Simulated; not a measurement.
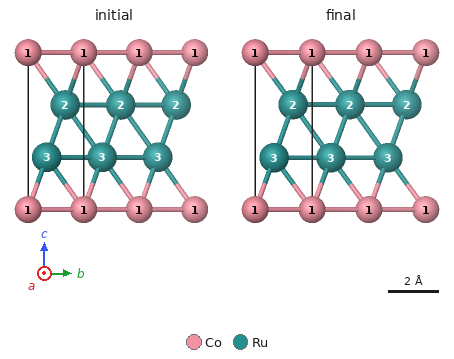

The structure of crystalline CoRu$_{2}$ (a generated structure, set up in P-3m1) (coarse preliminary run) before (left) and after (right) a relaxation, at one scale.

A ball-and-stick model of the cell of the calculation, repeated 1 × 3 × 1 with one cell outlined, seen along the a axis.

Computed with an electronic-structure code, DFT PBE, scalar-relativistic, plane waves, PAW.

Input
```yaml
crystal:
  lattice:
    - [2.59812606, 0.0, 0.0]
    - [-1.29906303, 2.25004317, 0.0]
    - [0.0, 0.0, 6.36408314]
  atoms:
    - { symbol: Co, position: [0.0, 0.0, 0.0], spin: 3.0 }
    - { symbol: Ru, position: [0.33333333, 0.66666667, 0.66666667] }
    - { symbol: Ru, position: [0.66666667, 0.33333333, 0.33333333] }
basis:
  ecutwfc: 420
kpoints:
  mp_grid: { grid: [6, 6, 4] }
hamiltonian:
  xc: pbe
scf:
  occupations: { method: gaussian, width: 0.1 }
  lower_state_search: "off"
output:
  forces: true
  stress: true
  eigenvalues: true
  populations: true
magnetization:
  spin_polarized: true
relax:
  adjacent_minimum: "off"
  f_tol: 0.04
  max_steps: 70
  cell: { stress_tol: 0.4 }
```

Command:
```bash
dft run input.yaml --threads 1 --pin off --max-ram 2560MiB --backend cpu --events-out ev --progress --plain --runs-dir out
```

Summarise the run.

Over 3 accepted moves (4 points after the start) the energy falls by 38.7 meV per atom. Largest force component: 0.51 eV/Å at the start, 0.0016 eV/Å at the end. The pressure goes from 15.63 to 0.07 GPa. The SCF was repeated once at an unchanged geometry on a basis and grid sized afresh for the cell, which shifted the energy by 0.5 meV per atom at most. The largest moves relative to the cell, 0.017 Å, are those of Ru2 and Ru3. Ru3 goes along −c. Co stays in place. The drawn cell changes as follows: a = b 2.598 → 2.662 Å (+2.5 %), c 6.364 → 6.363 Å (0.0 %); the volume changes by +5.0 %. Among the contacts that change: Co1–Co1 2.598 → 2.662 Å, Ru2–Ru2 2.598 → 2.662 Å, Ru2–Ru3 2.598 → 2.647 Å, Co1–Ru2 2.598 → 2.606 Å. The space group stays P-3m1 (No. 164). Cost: 23 s on 1 thread of Arm Neoverse V1 (shared host), peak memory 0.34 GiB.

Limits of the set-up: the k-point mesh is coarse for a cell with partly filled bands.
